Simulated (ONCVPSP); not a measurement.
Pseudopotential generation, with input and output: Ti

System: titanium (Ti, Z = 22), core [Ar], reference valence 3d2 4s2, valence charge 4.
Method: ONCV potential, PBEsol, scalar-relativistic, made with ONCVPSP 4.0.1.

### Input
```
# ATOM AND REFERENCE CONFIGURATION
# atsym  z   nc   nv     iexc    psfile
  Ti 22.00    5    2  -116133      upf
#
#   n    l    f
    1    0    2.00
    2    0    2.00
    2    1    6.00
    3    0    2.00
    3    1    6.00
    3    2    2.00
    4    0    2.00
#
# PSEUDOPOTENTIAL AND OPTIMIZATION
# lmax
    3
#
#   l,   rc,      ep,       ncon, nbas, qcut
    0    3.10    0.00    3    7    1.60
    1    3.15    0.04    5    8    2.70
    2    2.35    0.00    5    9    6.60
    3    2.35    0.43    3    6    5.40
#
# LOCAL POTENTIAL
# lloc, lpopt,  rc(5),   dvloc0
    4    5    1.65    4.00
#
# VANDERBILT-KLEINMAN-BYLANDER PROJECTORs
# l, nproj, debl
    0    2    2.60
    1    3    1.60
    2    2    4.00
    3    1    3.50
#
# MODEL CORE CHARGE
# icmod, fcfact, rcfact
    1    0.15    0.00
#
# LOG DERIVATIVE ANALYSIS
# epsh1, epsh2, depsh
   -2.00    5.00    0.02
#
# OUTPUT GRID
# rlmax, drl
    6.00    0.01
#
# TEST CONFIGURATIONS
# ncnf
    4
# nvcnf
#   n    l    f
    2
    3    2    2.00
    4    0    1.00
#
    2
    3    2    2.00
    4    0    0.00
#
    2
    3    2    1.00
    4    0    0.00
#
    2
    3    2    2.00
    4    0    1.50
#
```

Launched with:
```bash
oncvpsp.x < Ti.dat > Ti.out
```

### The program's output (extracts)
```
ONCVPSP  (Optimized Norm-Conservinng Vanderbilt PSeudopotential)
scalar-relativistic version 4.0.1

#   n    l    f        energy (Ha)
    1    0    2.00    -1.7870837E+02
    2    0    2.00    -1.9706112E+01
    2    1    6.00    -1.6313820E+01
    3    0    2.00    -2.2950260E+00
    3    1    6.00    -1.4249552E+00
    3    2    2.00    -1.5712130E-01
    4    0    2.00    -1.6453684E-01

Reference configufation results
  iterations    25
  all-electron total energy (Ha)   -8.52599170D+02

Begin loop to  construct optimized pseudo wave functions
and semi-local pseudopoentials for all angular momenta

   Wellstate for l =  0  n =  7
     eigenvalue =   2.4355
     asymptotic potential =   2.9355
     half-point radius =  5.3896

Calculating optimized projector #   1

 for l=   0

    Fraction of norm inside rc  0.430339
    Optimizing pswf for qcut=   1.60 a_B^-1,  ecut=   1.28 Ha
    Residual kinetic energy error=  4.21D-03 Ha

    Energy error per electron        Cutoff
         Ha          eV             Ha
         0.01000     0.27211        0.54
         0.00100     0.02721        4.32
         0.00010     0.00272       14.39
         0.00001     0.00027       29.10

Calculating optimized projector #   2

 for l=   0

    Fraction of norm inside rc  0.206756
    Optimizing pswf for qcut=   1.60 a_B^-1,  ecut=   1.28 Ha
    Residual kinetic energy error=  7.38D-01 Ha

    Energy error per electron        Cutoff
         Ha          eV             Ha
         0.01000     0.27211        7.77
         0.00100     0.02721       19.21
         0.00010     0.00272       33.02
         0.00001     0.00027       66.95

WARNING wellstate: moderately localized bound state found for n= 4 l=  1
WARNING scattering state with energy  0.05000000
WARNING will be used for the first projector

   Wellstate for l =  1  n =  5
     eigenvalue =   0.0500
     asymptotic potential =   0.5500
     half-point radius = 25.5641

   Wellstate for l =  1  n =  6
     eigenvalue =   1.6500
     asymptotic potential =   2.1500
     half-point radius =  5.2049

   Wellstate for l =  1  n =  8
     eigenvalue =   3.2500
     asymptotic potential =   3.7500
     half-point radius =  5.9039

Calculating optimized projector #   1

 for l=   1

    Fraction of norm inside rc  0.068161
    Optimizing pswf for qcut=   2.70 a_B^-1,  ecut=   3.64 Ha
    Residual kinetic energy error=  1.16D-05 Ha

    Energy error per electron        Cutoff
         Ha          eV             Ha
         0.01000     0.27211        0.37
         0.00100     0.02721        0.93
         0.00010     0.00272        2.59
         0.00001     0.00027        3.96

Calculating optimized projector #   2

 for l=   1

    Fraction of norm inside rc  0.232961
    Optimizing pswf for qcut=   2.70 a_B^-1,  ecut=   3.64 Ha
    Residual kinetic energy error=  2.17D-02 Ha

    Energy error per electron        Cutoff
         Ha          eV             Ha
         0.01000     0.27211        3.96
         0.00100     0.02721        7.77
         0.00010     0.00272       23.04
         0.00001     0.00027       26.73

Calculating optimized projector #   3

 for l=   1

    Fraction of norm inside rc  0.165026
    Optimizing pswf for qcut=   2.70 a_B^-1,  ecut=   3.64 Ha
    Residual kinetic energy error=  1.01D-01 Ha

    Energy error per electron        Cutoff
         Ha          eV             Ha
         0.01000     0.27211       11.77
         0.00100     0.02721       29.18
         0.00010     0.00272       33.33
         0.00001     0.00027       36.24

   Wellstate for l =  2  n =  6
     eigenvalue =   3.8429
     asymptotic potential =   4.3429
     half-point radius =  3.6724

Calculating optimized projector #   1

 for l=   2

    Fraction of norm inside rc  0.821365
    Optimizing pswf for qcut=   6.60 a_B^-1,  ecut=  21.76 Ha
    Residual kinetic energy error=  2.72D-05 Ha

    Energy error per electron        Cutoff
         Ha          eV             Ha
         0.01000     0.27211       15.06
         0.00100     0.02721       18.03
         0.00010     0.00272       20.30
         0.00001     0.00027       34.97

Calculating optimized projector #   2

 for l=   2

    Fraction of norm inside rc  0.209205
    Optimizing pswf for qcut=   6.60 a_B^-1,  ecut=  21.76 Ha
    Residual kinetic energy error=  2.78D-03 Ha

    Energy error per electron        Cutoff
         Ha          eV             Ha
         0.01000     0.27211       19.75
         0.00100     0.02721       30.88
         0.00010     0.00272       65.34
         0.00001     0.00027       72.52

   Wellstate for l =  3  n =  4
     eigenvalue =   0.4300
     asymptotic potential =   0.9300
     half-point radius =  6.3063

Calculating optimized projector #   1

 for l=   3

    Fraction of norm inside rc  0.034930
    Optimizing pswf for qcut=   5.39 a_B^-1,  ecut=  14.53 Ha
    Residual kinetic energy error=  3.23D-07 Ha

    Energy error per electron        Cutoff
         Ha          eV             Ha
         0.01000     0.27211        1.84
         0.00100     0.02721        4.98
         0.00010     0.00272        8.55
         0.00001     0.00027       11.26

Construct Vanderbilt / Kleinmman-Bylander projectors

B matrix Hermiticity error, ll=   0
   1   2    4.5144E-05

  Orthonormal projector coefficients  2.6793E+00  9.2267E-01

B matrix Hermiticity error, ll=   1
   1   2    1.9057E-05
   1   3    1.3269E-05
   2   3   -6.9178E-05

  Orthonormal projector coefficients  6.0302E+00  1.3918E+00  2.5467E-01

B matrix Hermiticity error, ll=   2
   1   2    1.1343E-04

  Orthonormal projector coefficients -6.7107E+00 -2.2727E+00

Model core correction analysis
  based on d2Exc/dn_idn_j

d2excae - all-electron derivatives

   -2.259555D-02   -7.703720D-03
   -8.236563D-03   -1.314325D-02

d2excps - pseudofunction derivatives with no core correction

   -6.603493D-02   -1.287568D-02
   -1.338462D-02   -1.278078D-02

rms 2nd derivative error    2.202477E-02

Polynomial model core charge

d2excps - pseudofunction derivatives with core correction

   -4.618172D-02   -9.612557D-03
   -1.014640D-02   -1.184836D-02

rms 2nd derivative error    1.188776E-02

Pseudoatom total energy   -3.353209

Diagnostic tests using Vanderbilt-Kleinman-Bylander pseudopotentials
  1 or more projectors used as specified by nproj input data

   l    rcore       rmatch      e in        delta e   norm test  slope test

   0   3.1099629   3.2043881  -0.1645368   0.0000409   1.0000683   1.0013268
   0   3.1099629   3.2043881   2.4354632   0.0003231   1.0001430   1.0001430

   1   3.1662788   3.2624139   0.0500000   0.0000004   1.0000321   1.0000321
   1   3.1662788   3.2624139   1.6500000   0.0000132   1.0000982   1.0000982
   1   3.1662788   3.2624139   3.2500000   0.0000052   1.0001791   1.0001791

   2   2.3618271   2.4335372  -0.1571213  -0.0000003   1.0000224   1.0000261
   2   2.3618271   2.4335372   3.8428787   0.0000311   1.0000086   1.0000086

   3   2.3618271   2.4335372   0.4300000  -0.0000115   1.0000046   1.0000046

 Testing for bound ghosts
   n   l    E NL Schr. Eq   E Basis Diag.   E Cutoff

   1   0       -0.164496       -0.163564     19.32

   2   1       -0.053274       -0.046731     39.27

   3   2       -0.157122       -0.156515     79.50

 Testing for highly-localized positive-energy ghosts
       l    <radius>/rc     E Basis Diag.   E Cutoff

       0        0.469832        2.896569     19.32  WARNING - GHOST(+)

Test configuration 0

   n   l     f        eae           eps        diff
   1   0  2.0000 -178.70836883
   2   0  2.0000  -19.70611200
   2   1  6.0000  -16.31382009
   3   0  2.0000   -2.29502604
   3   1  6.0000   -1.42495524
   3   2  2.0000   -0.15712130   -0.15712157   -2.67D-07
   4   0  2.0000   -0.16453684   -0.16449595    4.09D-05

    Total energies and differences
      AE_ref= -8.52599170D+02  AE_tst= -8.52599170D+02  dif=  0.00D+00
      PS_ref= -3.35320920D+00  PS_tst= -3.35320920D+00  dif=  6.66D-15
      PSP excitation error= -6.66D-15

Test configuration 1

   n   l     f        eae           eps        diff
   1   0  2.0000 -178.98008383
   2   0  2.0000  -19.97235531
   2   1  6.0000  -16.58053709
   3   0  2.0000   -2.56309153
   3   1  6.0000   -1.69321455
   3   2  2.0000   -0.41841945   -0.42095794   -2.54D-03
   4   0  1.0000   -0.38038838   -0.38135093   -9.63D-04

    Total energies and differences
      AE_ref= -8.52599170D+02  AE_tst= -8.52328722D+02  dif=  2.70D-01
      PS_ref= -3.35320920D+00  PS_tst= -3.08244965D+00  dif=  2.71D-01
      PSP excitation error= -3.12D-04

Test configuration 2

   n   l     f        eae           eps        diff
   1   0  2.0000 -179.30288400
   2   0  2.0000  -20.28745678
   2   1  6.0000  -16.89629159
   3   0  2.0000   -2.87844081
   3   1  6.0000   -2.00796049
   3   2  2.0000   -0.72114731   -0.73274541   -1.16D-02

    Total energies and differences
      AE_ref= -8.52599170D+02  AE_tst= -8.51833664D+02  dif=  7.66D-01
      PS_ref= -3.35320920D+00  PS_tst= -2.58448708D+00  dif=  7.69D-01
      PSP excitation error= -3.22D-03

Test configuration 3

   n   l     f        eae           eps        diff
   1   0  2.0000 -179.93830281
   2   0  2.0000  -20.95361452
   2   1  6.0000  -17.55979404
   3   0  2.0000   -3.48516892
   3   1  6.0000   -2.60221160
   3   2  1.0000   -1.27317306   -1.28400634   -1.08D-02

    Total energies and differences
      AE_ref= -8.52599170D+02  AE_tst= -8.50845241D+02  dif=  1.75D+00
      PS_ref= -3.35320920D+00  PS_tst= -1.58272855D+00  dif=  1.77D+00
      PSP excitation error= -1.66D-02

Test configuration 4

   n   l     f        eae           eps        diff
   1   0  2.0000 -178.83719444
   2   0  2.0000  -19.83249018
   2   1  6.0000  -16.44041051
   3   0  2.0000   -2.42248456
   3   1  6.0000   -1.55257301
   3   2  2.0000   -0.28186336   -0.28266249   -7.99D-04
   4   0  1.5000   -0.26946994   -0.26967725   -2.07D-04

    Total energies and differences
      AE_ref= -8.52599170D+02  AE_tst= -8.52490986D+02  dif=  1.08D-01
      PS_ref= -3.35320920D+00  PS_tst= -3.24499076D+00  dif=  1.08D-01
      PSP excitation error= -3.48D-05
```

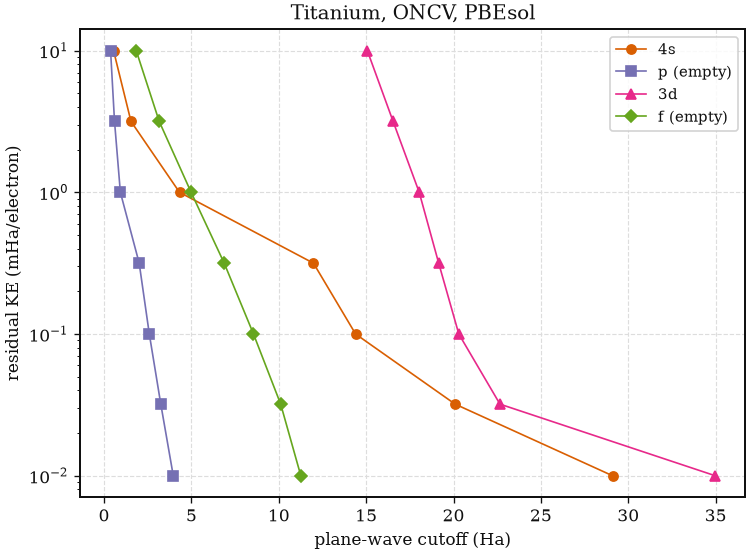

*Residual kinetic energy of the pseudo-waves (the first of each channel, and further valence shells) beyond the plane-wave cutoff, as the generator prints it.*

- Cutoffs for 1 mHa per electron: 3d: 18 Ha; f (empty): 5.0 Ha; 4s: 4.3 Ha; p (empty): 0.9 Ha.
- Cutoffs for the occupied states: 18 Ha for 1 mHa and 20 Ha for 0.1 mHa per electron. The first is set by 3d.
- Hardest wave at 1 mHa per electron: 3d, with rc = 2.35 bohr and qcut = 6.6 1/bohr. The optimisation minimises, but can't always remove, the kinetic energy above qcut²/2 = 21.8 Ha, and a larger rc would as a rule soften the wave at some cost in transferability.

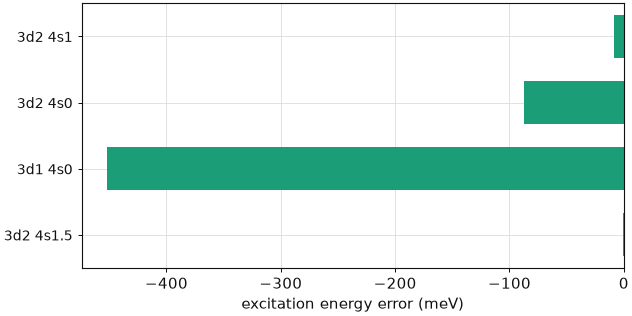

*Errors, all-electron minus pseudo, of the energies of valence configurations relative to the unpolarised reference 3d2 4s2.*

- Worst configuration: 3d1 4s0 (charge +3): the error is -452 meV on an all-electron energy of +47.73 eV relative to the reference, or 0.95 %.
- Configurations within 10 meV and within 50 meV: 2 and 2 of 4.
- Errors in meV: 3d2 4s1: -8.5; 3d2 4s0: -88; 3d1 4s0: -452; 3d2 4s1.5: -0.9.

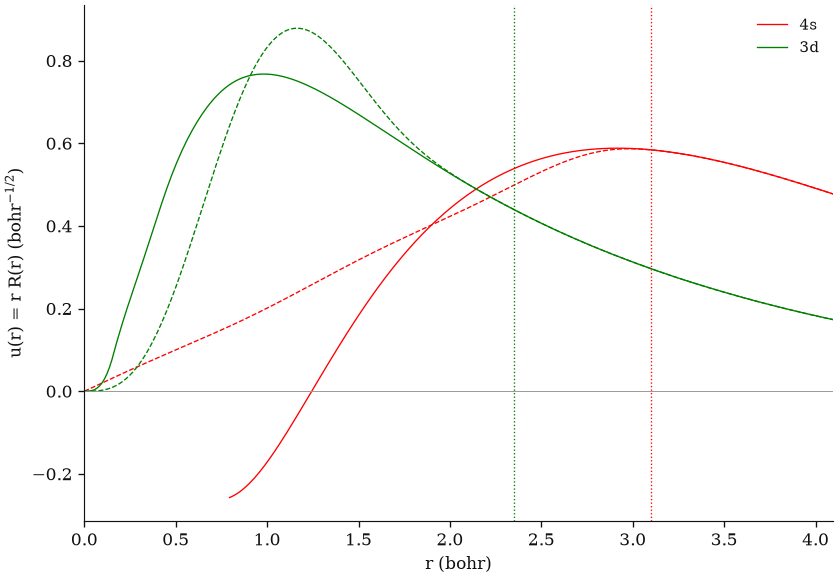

*All-electron valence functions (solid) with their pseudo partners (dashed). Dotted lines mark the matching radii. The innermost oscillations of some all-electron curves aren't drawn.*

Pseudo-waves: 4s has no node; 3d has no node.

### Key numbers

- outcome: generated, with a spurious state above the valence levels
- cutoffs needed: 18 Ha and 20 Ha (the cutoffs at which the residual kinetic energy of the hardest occupied pseudo-wave falls to 1 and 0.1 mHa per electron)
- ghost test: no bound ghost flagged; GHOST(+) flagged for s at 78.8 eV
- largest excitation error: -452 meV (all-electron minus pseudo) for 3d1 4s0, out of 4 test configurations
- rms error of d²Exc/dni dnj: 22.02 mHa without and 11.89 mHa with the model core
- clearest signs, in the scattering phases, of states that the all-electron atom lacks: s near 2.9 Ha
- range over which the phases arctan(r R′/R) at the test radius agree within 0.05 rad (a looser test near the poles than one of phase shifts): s: up to about 1.0 Ha; p: between about -1.3 and 4.4 Ha; d: up to about 0.6 Ha; f: up to about 3.2 Ha
- hardware: 1 CPU thread, shared host
- wall time: 4.6 s

### Notes

The scattering phases show an s state near 2.9 Ha, 3.1 Ha above the channel's reference energy, that the all-electron atom lacks; it spoils states at that energy. An excitation error of 452 meV in its own tests makes this a poorly transferable potential. Warnings of the program, in the generation or the tests: wellstate: moderately localized bound state found for n= 4 l= 1.
